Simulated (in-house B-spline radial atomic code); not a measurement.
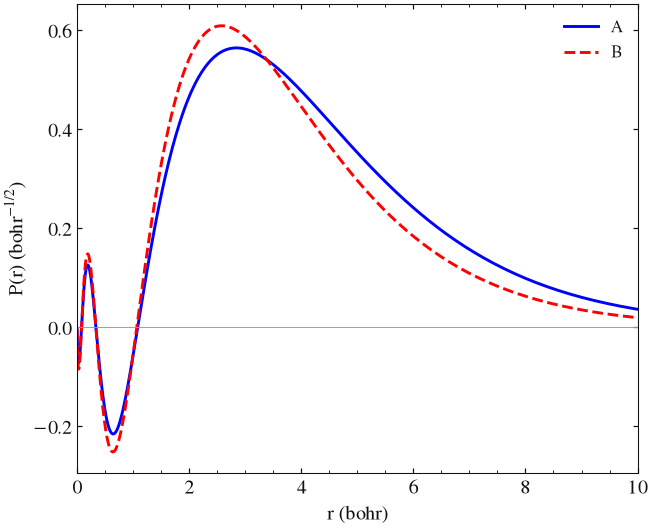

Atomic manganese (Mn) was computed in two configurations: [Ar] 3d5 4s2 (high spin); [Ar] 3d6 4s1 (high spin). Theory: non-relativistic Hartree-Fock, spin-polarised, average of configuration, point nucleus, basis-set limit (computed with an in-house B-spline radial code).

The plot shows P(r) = r R(r) of the 4s up orbital in both runs.

Which curve belongs to which run?

Answer. A is [Ar] 3d6 4s1 (high spin) (⟨r⟩ = 3.58 bohr, eigenvalue −6.16 eV); B is [Ar] 3d5 4s2 (high spin) (⟨r⟩ = 3.20 bohr, eigenvalue −7.44 eV). The orbital is smaller where the other electrons screen the nucleus less.

Time and hardware: of two timed runs behind this, the shorter took 0.28 s of wall time and the longer 0.37 s, on one thread (processor not recorded).
